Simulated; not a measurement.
# Be on the Cu site in Cu₂O: how the atoms around it move

Be on the Cu site in Cu₂O, a crystal with space group Pn3̄m: charge state +1, in a supercell of 96 atoms whose total spin moment was set to 2 μB. The atoms were relaxed with PBEsol.

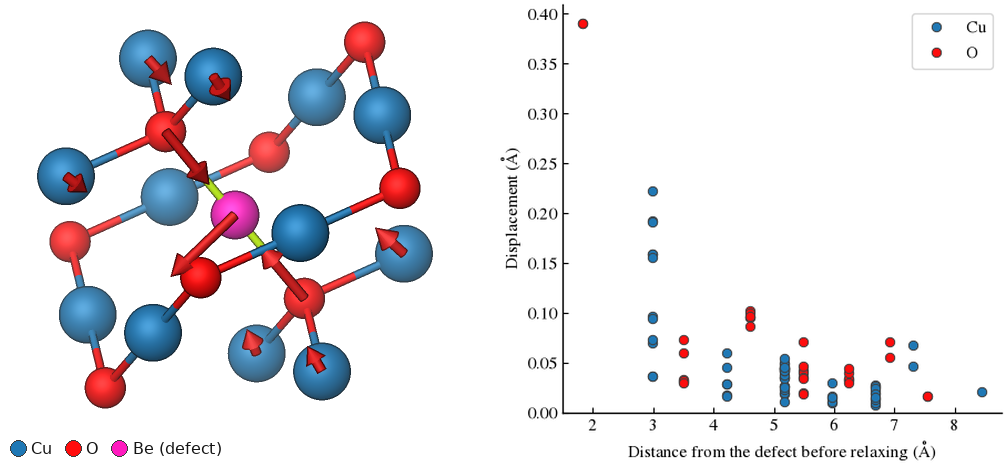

Left: the surroundings of the defect before relaxing, with arrows 3 times as long as the displacements. Right: how far each other atom moves.

The nearest neighbours of the Be atom are two O. Their distance from it shrinks from 1.83 to 1.52 Å on average. Be itself leaves the site's centre by 0.49 Å. The largest displacement of another atom is 0.39 Å; beyond 6.0 Å, half the shortest distance between a defect and its periodic image, no atom moves by more than 0.08 Å.

The run (relaxation of atoms, PBEsol, spin-polarised, BeCu63O32, 96 atoms, charge +1, k-mesh 1×1×1, cutoff 420 eV) took 24 min on 4 threads of Arm Neoverse V2, shared host.
